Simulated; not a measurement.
Molecular dynamics, with input and output: GeH₃ClO₂ (part 1 of 2)

The run: molecular dynamics of GeH₃ClO₂. Method and program: RKS PBE-D4/def2-SVP.

It belongs to a series of runs on one base structure; here: dynamics from the start. Figures and captions count atoms from 1; the log counts them from 0 in places.

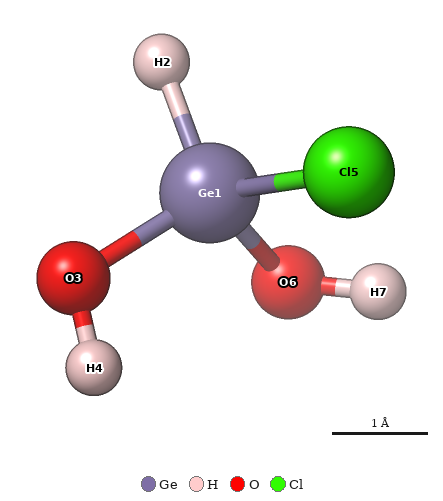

**Figure 1.** The input geometry (ball-and-stick view, seen at a tilt; atoms are numbered from 1 in the order of the input). Sticks mark near contacts.

### The input
```yaml
crystal:
  periodic: [false, false, false]
  atoms:
    - { symbol: Ge, position_ang: [0.086469, -0.115683, 0.269636] }
    - { symbol: H, position_ang: [0.171883, 0.268061, 1.755945] }
    - { symbol: O, position_ang: [1.76177, -0.182943, -0.318068] }
    - { symbol: H, position_ang: [1.803651, -0.582015, -1.208326] }
    - { symbol: Cl, position_ang: [-1.093174, 1.355345, -0.836476] }
    - { symbol: O, position_ang: [-0.69987, -1.689562, -0.04151] }
    - { symbol: H, position_ang: [-1.543729, -1.548102, -0.512401] }
basis:
  gaussian: { orbitals: def2-SVP }
hamiltonian:
  xc: pbe
  dispersion: d4
md:
  timestep: 0.25
  n_steps: 100
  ensemble: nvt_langevin
  temperature: 1500.0
  initial_velocities: maxwell_boltzmann
  seed: 963073
  friction: 0.001
  temperature_schedule:
    - { n_steps: 25, end_temperature: 1500.0 }
    - { n_steps: 75, end_temperature: 10.0 }
```

Run on 1 thread of Arm Neoverse V2, 24 GiB of memory available, shared host.

Run as:
```bash
dft run input.yaml --threads 1 --pin off --max-ram 2048MiB --backend cpu --events-out ev --progress --plain --runs-dir out
```

### Log
```
Engine: dft, aarch64-unknown-linux-gnu
Functional definition: PBE
  parameter kappa = 0.804
  parameter beta = 0.06672455060314922
  exchange = pbe_x(kappa = kappa, mu = beta*pi^2/3)
  correlation = pbe_c(beta = beta)
1006 factors; their error is unknown
mean field evaluation 1: about -73143.6638 eV, gradient 7.8e1 eV
mean field evaluation 2: about -73071.5286 eV, gradient 2.0e2 eV
mean field evaluation 4: about -73153.6012 eV, gradient 1.3e1 eV
mean field evaluation 8: about -73153.9750 eV, gradient 7.8e-2 eV
mean field evaluation 16: about -73153.9227 eV, gradient 1.3e-5 eV
mean field -73153.92272115 eV, -2688.3570744927 hartree, gradient 1.3e-5 eV, S^2 0.000000; 0 other end points of the search recorded, 0 dependent functions left out
the calculation of the forces begins
reference -73153.92275078 eV, -2688.3570755815 hartree; 34, 34 occupied and 59, 59 virtual orbitals, 1006 factors
md step     0: t =     0.00 fs  T =  1285.7 K (target 1500.0 K)  F+E_penalty+E_count = -73154.06787801 eV  E_kin = 1.163340 eV  (27 SCF iters)
these checks for a lower state are left out or cut short: starts, cluster_reference, orbital_swaps, neighbouring_geometries, increment
1006 factors; their error is unknown
mean field -73153.91767949 eV, -2688.3568892150 hartree, gradient 6.1e-5 eV, S^2 0.000000; 0 other end points of the search recorded, 0 dependent functions left out
the calculation of the forces begins
reference -73153.91770904 eV, -2688.3568903008 hartree; 34, 34 occupied and 59, 59 virtual orbitals, 1006 factors
md step     1: t =     0.25 fs  T =  1260.3 K (target 1500.0 K)  F+E_penalty+E_count = -73154.06288726 eV  E_kin = 1.140321 eV  (27 SCF iters)
[... from here on the SCF iterations and repeated set-up lines of each step are left out, up to the last step ...]
md step     2: t =     0.50 fs  T =  1271.9 K (target 1500.0 K)  F+E_penalty+E_count = -73154.04855608 eV  E_kin = 1.150805 eV  (26 SCF iters)
md step     3: t =     0.75 fs  T =  1256.3 K (target 1500.0 K)  F+E_penalty+E_count = -73154.02623010 eV  E_kin = 1.136740 eV  (26 SCF iters)
md step     4: t =     1.00 fs  T =  1233.1 K (target 1500.0 K)  F+E_penalty+E_count = -73153.99861413 eV  E_kin = 1.115764 eV  (27 SCF iters)
md step     5: t =     1.25 fs  T =  1214.9 K (target 1500.0 K)  F+E_penalty+E_count = -73153.96884703 eV  E_kin = 1.099287 eV  (27 SCF iters)
md step     6: t =     1.50 fs  T =  1192.0 K (target 1500.0 K)  F+E_penalty+E_count = -73153.94093961 eV  E_kin = 1.078522 eV  (26 SCF iters)
md step     7: t =     1.75 fs  T =  1148.5 K (target 1500.0 K)  F+E_penalty+E_count = -73153.91984309 eV  E_kin = 1.039143 eV  (27 SCF iters)
md step     8: t =     2.00 fs  T =  1134.3 K (target 1500.0 K)  F+E_penalty+E_count = -73153.90809435 eV  E_kin = 1.026354 eV  (26 SCF iters)
md step     9: t =     2.25 fs  T =  1118.9 K (target 1500.0 K)  F+E_penalty+E_count = -73153.90569156 eV  E_kin = 1.012392 eV  (27 SCF iters)
md step    10: t =     2.50 fs  T =  1130.4 K (target 1500.0 K)  F+E_penalty+E_count = -73153.91130413 eV  E_kin = 1.022791 eV  (27 SCF iters)
md step    11: t =     2.75 fs  T =  1145.3 K (target 1500.0 K)  F+E_penalty+E_count = -73153.92094694 eV  E_kin = 1.036262 eV  (27 SCF iters)
md step    12: t =     3.00 fs  T =  1155.9 K (target 1500.0 K)  F+E_penalty+E_count = -73153.93039003 eV  E_kin = 1.045837 eV  (27 SCF iters)
md step    13: t =     3.25 fs  T =  1174.9 K (target 1500.0 K)  F+E_penalty+E_count = -73153.93551224 eV  E_kin = 1.063044 eV  (27 SCF iters)
md step    14: t =     3.50 fs  T =  1180.6 K (target 1500.0 K)  F+E_penalty+E_count = -73153.93317319 eV  E_kin = 1.068186 eV  (27 SCF iters)
md step    15: t =     3.75 fs  T =  1190.8 K (target 1500.0 K)  F+E_penalty+E_count = -73153.92173057 eV  E_kin = 1.077501 eV  (26 SCF iters)
md step    16: t =     4.00 fs  T =  1152.2 K (target 1500.0 K)  F+E_penalty+E_count = -73153.90084003 eV  E_kin = 1.042515 eV  (26 SCF iters)
md step    17: t =     4.25 fs  T =  1124.8 K (target 1500.0 K)  F+E_penalty+E_count = -73153.87175285 eV  E_kin = 1.017733 eV  (27 SCF iters)
md step    18: t =     4.50 fs  T =  1105.5 K (target 1500.0 K)  F+E_penalty+E_count = -73153.83618922 eV  E_kin = 1.000250 eV  (27 SCF iters)
md step    19: t =     4.75 fs  T =  1054.2 K (target 1500.0 K)  F+E_penalty+E_count = -73153.79633034 eV  E_kin = 0.953901 eV  (27 SCF iters)
md step    20: t =     5.00 fs  T =  1015.8 K (target 1500.0 K)  F+E_penalty+E_count = -73153.75411206 eV  E_kin = 0.919128 eV  (28 SCF iters)
md step    21: t =     5.25 fs  T =   988.1 K (target 1500.0 K)  F+E_penalty+E_count = -73153.71090423 eV  E_kin = 0.894051 eV  (26 SCF iters)
md step    22: t =     5.50 fs  T =   949.4 K (target 1500.0 K)  F+E_penalty+E_count = -73153.66875617 eV  E_kin = 0.859065 eV  (26 SCF iters)
md step    23: t =     5.75 fs  T =   923.7 K (target 1500.0 K)  F+E_penalty+E_count = -73153.63018242 eV  E_kin = 0.835772 eV  (26 SCF iters)
md step    24: t =     6.00 fs  T =   899.6 K (target 1500.0 K)  F+E_penalty+E_count = -73153.59733061 eV  E_kin = 0.813944 eV  (27 SCF iters)
md step    25: t =     6.25 fs  T =   869.0 K (target 1500.0 K)  F+E_penalty+E_count = -73153.57130415 eV  E_kin = 0.786288 eV  (27 SCF iters)
md step    26: t =     6.50 fs  T =   845.5 K (target 1490.1 K)  F+E_penalty+E_count = -73153.55139199 eV  E_kin = 0.765032 eV  (27 SCF iters)
md step    27: t =     6.75 fs  T =   818.5 K (target 1470.2 K)  F+E_penalty+E_count = -73153.53769067 eV  E_kin = 0.740606 eV  (27 SCF iters)
md step    28: t =     7.00 fs  T =   805.5 K (target 1450.3 K)  F+E_penalty+E_count = -73153.53079953 eV  E_kin = 0.728866 eV  (27 SCF iters)
md step    29: t =     7.25 fs  T =   804.8 K (target 1430.5 K)  F+E_penalty+E_count = -73153.52933909 eV  E_kin = 0.728228 eV  (27 SCF iters)
md step    30: t =     7.50 fs  T =   811.2 K (target 1410.6 K)  F+E_penalty+E_count = -73153.53183373 eV  E_kin = 0.734006 eV  (27 SCF iters)
md step    31: t =     7.75 fs  T =   824.1 K (target 1390.7 K)  F+E_penalty+E_count = -73153.53789563 eV  E_kin = 0.745691 eV  (27 SCF iters)
md step    32: t =     8.00 fs  T =   846.8 K (target 1370.9 K)  F+E_penalty+E_count = -73153.54626512 eV  E_kin = 0.766238 eV  (27 SCF iters)
md step    33: t =     8.25 fs  T =   841.1 K (target 1351.0 K)  F+E_penalty+E_count = -73153.55433646 eV  E_kin = 0.761031 eV  (27 SCF iters)
md step    34: t =     8.50 fs  T =   839.8 K (target 1331.1 K)  F+E_penalty+E_count = -73153.55972697 eV  E_kin = 0.759902 eV  (27 SCF iters)
md step    35: t =     8.75 fs  T =   819.8 K (target 1311.3 K)  F+E_penalty+E_count = -73153.56057882 eV  E_kin = 0.741728 eV  (27 SCF iters)
md step    36: t =     9.00 fs  T =   821.4 K (target 1291.4 K)  F+E_penalty+E_count = -73153.55525529 eV  E_kin = 0.743177 eV  (27 SCF iters)
md step    37: t =     9.25 fs  T =   795.6 K (target 1271.5 K)  F+E_penalty+E_count = -73153.54213890 eV  E_kin = 0.719879 eV  (27 SCF iters)
md step    38: t =     9.50 fs  T =   769.3 K (target 1251.7 K)  F+E_penalty+E_count = -73153.52023173 eV  E_kin = 0.696102 eV  (27 SCF iters)
md step    39: t =     9.75 fs  T =   724.9 K (target 1231.8 K)  F+E_penalty+E_count = -73153.48953002 eV  E_kin = 0.655863 eV  (27 SCF iters)
md step    40: t =    10.00 fs  T =   677.5 K (target 1211.9 K)  F+E_penalty+E_count = -73153.45196372 eV  E_kin = 0.612972 eV  (26 SCF iters)
md step    41: t =    10.25 fs  T =   630.2 K (target 1192.1 K)  F+E_penalty+E_count = -73153.41079175 eV  E_kin = 0.570187 eV  (27 SCF iters)
md step    42: t =    10.50 fs  T =   587.1 K (target 1172.2 K)  F+E_penalty+E_count = -73153.36974798 eV  E_kin = 0.531226 eV  (26 SCF iters)
md step    43: t =    10.75 fs  T =   542.3 K (target 1152.3 K)  F+E_penalty+E_count = -73153.33310554 eV  E_kin = 0.490684 eV  (27 SCF iters)
md step    44: t =    11.00 fs  T =   518.5 K (target 1132.5 K)  F+E_penalty+E_count = -73153.30435319 eV  E_kin = 0.469133 eV  (27 SCF iters)
md step    45: t =    11.25 fs  T =   492.9 K (target 1112.6 K)  F+E_penalty+E_count = -73153.28713459 eV  E_kin = 0.445947 eV  (27 SCF iters)
md step    46: t =    11.50 fs  T =   496.6 K (target 1092.7 K)  F+E_penalty+E_count = -73153.28334139 eV  E_kin = 0.449368 eV  (27 SCF iters)
md step    47: t =    11.75 fs  T =   503.5 K (target 1072.9 K)  F+E_penalty+E_count = -73153.29168680 eV  E_kin = 0.455573 eV  (27 SCF iters)
md step    48: t =    12.00 fs  T =   517.4 K (target 1053.0 K)  F+E_penalty+E_count = -73153.30889993 eV  E_kin = 0.468196 eV  (27 SCF iters)
md step    49: t =    12.25 fs  T =   552.8 K (target 1033.1 K)  F+E_penalty+E_count = -73153.33053527 eV  E_kin = 0.500172 eV  (27 SCF iters)
md step    50: t =    12.50 fs  T =   577.5 K (target 1013.3 K)  F+E_penalty+E_count = -73153.35211130 eV  E_kin = 0.522564 eV  (26 SCF iters)
md step    51: t =    12.75 fs  T =   600.2 K (target 993.4 K)  F+E_penalty+E_count = -73153.36933347 eV  E_kin = 0.543103 eV  (27 SCF iters)
md step    52: t =    13.00 fs  T =   610.8 K (target 973.5 K)  F+E_penalty+E_count = -73153.38006366 eV  E_kin = 0.552639 eV  (27 SCF iters)
md step    53: t =    13.25 fs  T =   614.0 K (target 953.7 K)  F+E_penalty+E_count = -73153.38361653 eV  E_kin = 0.555581 eV  (27 SCF iters)
md step    54: t =    13.50 fs  T =   600.4 K (target 933.8 K)  F+E_penalty+E_count = -73153.37987841 eV  E_kin = 0.543283 eV  (27 SCF iters)
md step    55: t =    13.75 fs  T =   587.4 K (target 913.9 K)  F+E_penalty+E_count = -73153.37001346 eV  E_kin = 0.531481 eV  (27 SCF iters)
md step    56: t =    14.00 fs  T =   566.7 K (target 894.1 K)  F+E_penalty+E_count = -73153.35602605 eV  E_kin = 0.512781 eV  (27 SCF iters)
md step    57: t =    14.25 fs  T =   544.5 K (target 874.2 K)  F+E_penalty+E_count = -73153.33997221 eV  E_kin = 0.492631 eV  (27 SCF iters)
md step    58: t =    14.50 fs  T =   523.6 K (target 854.3 K)  F+E_penalty+E_count = -73153.32376346 eV  E_kin = 0.473735 eV  (27 SCF iters)
md step    59: t =    14.75 fs  T =   509.5 K (target 834.5 K)  F+E_penalty+E_count = -73153.30897337 eV  E_kin = 0.460987 eV  (27 SCF iters)
md step    60: t =    15.00 fs  T =   496.8 K (target 814.6 K)  F+E_penalty+E_count = -73153.29678105 eV  E_kin = 0.449477 eV  (27 SCF iters)
md step    61: t =    15.25 fs  T =   489.9 K (target 794.7 K)  F+E_penalty+E_count = -73153.28880553 eV  E_kin = 0.443227 eV  (27 SCF iters)
md step    62: t =    15.50 fs  T =   492.8 K (target 774.9 K)  F+E_penalty+E_count = -73153.28654813 eV  E_kin = 0.445860 eV  (27 SCF iters)
md step    63: t =    15.75 fs  T =   506.6 K (target 755.0 K)  F+E_penalty+E_count = -73153.29160536 eV  E_kin = 0.458359 eV  (27 SCF iters)
md step    64: t =    16.00 fs  T =   522.1 K (target 735.1 K)  F+E_penalty+E_count = -73153.30436102 eV  E_kin = 0.472447 eV  (26 SCF iters)
md step    65: t =    16.25 fs  T =   549.3 K (target 715.3 K)  F+E_penalty+E_count = -73153.32385037 eV  E_kin = 0.496999 eV  (27 SCF iters)
md step    66: t =    16.50 fs  T =   576.9 K (target 695.4 K)  F+E_penalty+E_count = -73153.34977450 eV  E_kin = 0.521995 eV  (26 SCF iters)
md step    67: t =    16.75 fs  T =   602.2 K (target 675.5 K)  F+E_penalty+E_count = -73153.38103855 eV  E_kin = 0.544868 eV  (27 SCF iters)
md step    68: t =    17.00 fs  T =   629.8 K (target 655.7 K)  F+E_penalty+E_count = -73153.41575012 eV  E_kin = 0.569889 eV  (27 SCF iters)
md step    69: t =    17.25 fs  T =   663.8 K (target 635.8 K)  F+E_penalty+E_count = -73153.45249233 eV  E_kin = 0.600626 eV  (27 SCF iters)
md step    70: t =    17.50 fs  T =   698.9 K (target 615.9 K)  F+E_penalty+E_count = -73153.48979390 eV  E_kin = 0.632414 eV  (27 SCF iters)
md step    71: t =    17.75 fs  T =   732.1 K (target 596.1 K)  F+E_penalty+E_count = -73153.52538397 eV  E_kin = 0.662431 eV  (27 SCF iters)
md step    72: t =    18.00 fs  T =   782.2 K (target 576.2 K)  F+E_penalty+E_count = -73153.55724511 eV  E_kin = 0.707774 eV  (27 SCF iters)
md step    73: t =    18.25 fs  T =   813.4 K (target 556.3 K)  F+E_penalty+E_count = -73153.58341185 eV  E_kin = 0.735968 eV  (27 SCF iters)
md step    74: t =    18.50 fs  T =   826.3 K (target 536.5 K)  F+E_penalty+E_count = -73153.60160680 eV  E_kin = 0.747641 eV  (26 SCF iters)
md step    75: t =    18.75 fs  T =   837.9 K (target 516.6 K)  F+E_penalty+E_count = -73153.61041349 eV  E_kin = 0.758185 eV  (27 SCF iters)
md step    76: t =    19.00 fs  T =   834.6 K (target 496.7 K)  F+E_penalty+E_count = -73153.60964924 eV  E_kin = 0.755199 eV  (27 SCF iters)
md step    77: t =    19.25 fs  T =   815.4 K (target 476.9 K)  F+E_penalty+E_count = -73153.60020358 eV  E_kin = 0.737815 eV  (26 SCF iters)
md step    78: t =    19.50 fs  T =   796.0 K (target 457.0 K)  F+E_penalty+E_count = -73153.58438758 eV  E_kin = 0.720259 eV  (26 SCF iters)
md step    79: t =    19.75 fs  T =   780.3 K (target 437.1 K)  F+E_penalty+E_count = -73153.56603834 eV  E_kin = 0.706038 eV  (27 SCF iters)
md step    80: t =    20.00 fs  T =   762.9 K (target 417.3 K)  F+E_penalty+E_count = -73153.54920179 eV  E_kin = 0.690286 eV  (27 SCF iters)
md step    81: t =    20.25 fs  T =   758.2 K (target 397.4 K)  F+E_penalty+E_count = -73153.53795036 eV  E_kin = 0.686043 eV  (27 SCF iters)
md step    82: t =    20.50 fs  T =   761.0 K (target 377.5 K)  F+E_penalty+E_count = -73153.53585354 eV  E_kin = 0.688594 eV  (27 SCF iters)
md step    83: t =    20.75 fs  T =   769.5 K (target 357.7 K)  F+E_penalty+E_count = -73153.54502460 eV  E_kin = 0.696225 eV  (27 SCF iters)
md step    84: t =    21.00 fs  T =   789.2 K (target 337.8 K)  F+E_penalty+E_count = -73153.56528848 eV  E_kin = 0.714098 eV  (27 SCF iters)
md step    85: t =    21.25 fs  T =   818.8 K (target 317.9 K)  F+E_penalty+E_count = -73153.59407214 eV  E_kin = 0.740848 eV  (27 SCF iters)
md step    86: t =    21.50 fs  T =   854.9 K (target 298.1 K)  F+E_penalty+E_count = -73153.62731859 eV  E_kin = 0.773564 eV  (27 SCF iters)
md step    87: t =    21.75 fs  T =   892.8 K (target 278.2 K)  F+E_penalty+E_count = -73153.66036109 eV  E_kin = 0.807860 eV  (27 SCF iters)
md step    88: t =    22.00 fs  T =   923.2 K (target 258.3 K)  F+E_penalty+E_count = -73153.68876779 eV  E_kin = 0.835339 eV  (26 SCF iters)
md step    89: t =    22.25 fs  T =   947.9 K (target 238.5 K)  F+E_penalty+E_count = -73153.70934850 eV  E_kin = 0.857715 eV  (27 SCF iters)
md step    90: t =    22.50 fs  T =   957.0 K (target 218.6 K)  F+E_penalty+E_count = -73153.72043005 eV  E_kin = 0.865903 eV  (27 SCF iters)
md step    91: t =    22.75 fs  T =   956.7 K (target 198.7 K)  F+E_penalty+E_count = -73153.72185494 eV  E_kin = 0.865681 eV  (26 SCF iters)
md step    92: t =    23.00 fs  T =   945.4 K (target 178.9 K)  F+E_penalty+E_count = -73153.71469894 eV  E_kin = 0.855447 eV  (26 SCF iters)
md step    93: t =    23.25 fs  T =   928.6 K (target 159.0 K)  F+E_penalty+E_count = -73153.70075104 eV  E_kin = 0.840212 eV  (26 SCF iters)
```

Timing: the PBE-D4/def2-SVP dynamics run behind this (7 atoms in its input) needed 3.3 min on one thread of Arm Neoverse V2. The machine was shared, so the time is rough. The program was a development build.
